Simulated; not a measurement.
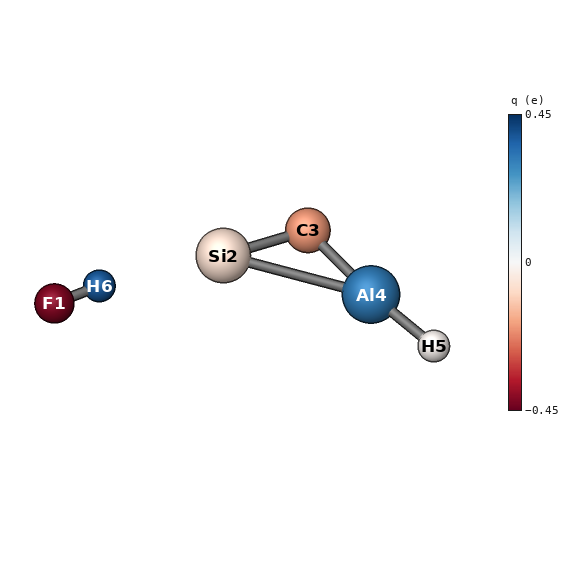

Atoms are coloured by their Mulliken charges. Computed geometry: PBE0-D4/def2-TZVP optimisation. No frequency run is at hand to confirm it as a minimum. Level of theory: RKS PBE0-D4/def2-TZVP.

Question: Which atom carries the highest charge (most positive or least negative)?

Answer: H6 (0.38 e).

Question: And the lowest?

Answer: F1 (−0.42 e).

Give the Mulliken charges atom by atom.

```json
{"atom": "F1", "value (e)": "−0.42"}
{"atom": "Si2", "value (e)": "−0.07"}
{"atom": "C3", "value (e)": "−0.19"}
{"atom": "Al4", "value (e)": "0.32"}
{"atom": "H5", "value (e)": "−0.02"}
{"atom": "H6", "value (e)": "0.38"}
```

Mulliken values depend strongly on the basis set and can even reverse the polarity of a bond.

A run of the PBE0-D4/def2-TZVP calculation behind this (6 atoms in its input) took 78 s of wall time on 2 threads of Arm Neoverse V1. The host was shared with other jobs. The program was a development build.
